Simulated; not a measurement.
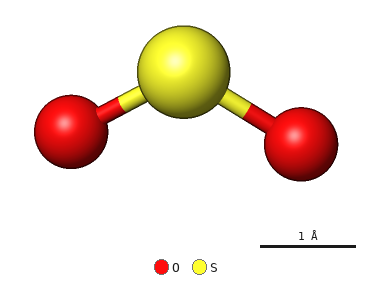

This is the input geometry for a relaxation of SO$_{2}$. A ball-and-stick model, seen at a tilt.

Theory: RKS PBE0-D4/def2-TZVP.

Input
```yaml
crystal:
  periodic: [false, false, false]
  atoms:
    - {symbol: O, position_ang: [-0.078439, 0.493747, 1.605013]}
    - {symbol: S, position_ang: [-0.125856, 1.145517, 0.343758]}
    - {symbol: O, position_ang: [-0.016125, 0.286570, -0.829900]}
basis:
  gaussian: {orbitals: def2-TZVP}
hamiltonian: {xc: pbe0, dispersion: d4}
relax: {f_tol: 0.005, max_steps: 200}
```

Command:
```bash
dft run in.yaml --threads 4 --pin off --events-out ev --progress --plain --max-ram 9574MiB
```

**What does the optimiser find from here?**

The atom that moves furthest after the best rigid fit is S2 (0.026 Å). By element the largest moves are S 0.026 Å, O 0.018 Å. Among the contacts that change: S2–O3 1.459 → 1.431 Å, O1–S2 1.420 → 1.431 Å. Bond angles that change, for instance: O1–S2–O3 116.2° → 118.9°. The energy falls by 0.039 eV in 4 geometry steps. The largest force component goes from 2 to under 0.0001 eV/Å. The run took 2.6 s on 4 threads of Arm Neoverse V1, with other jobs on the host.

The structure at the end:

```xyz
3

O    -0.0796    0.5021    1.6213
S    -0.1233    1.1227    0.3323
O    -0.0176    0.3010   -0.8347
```
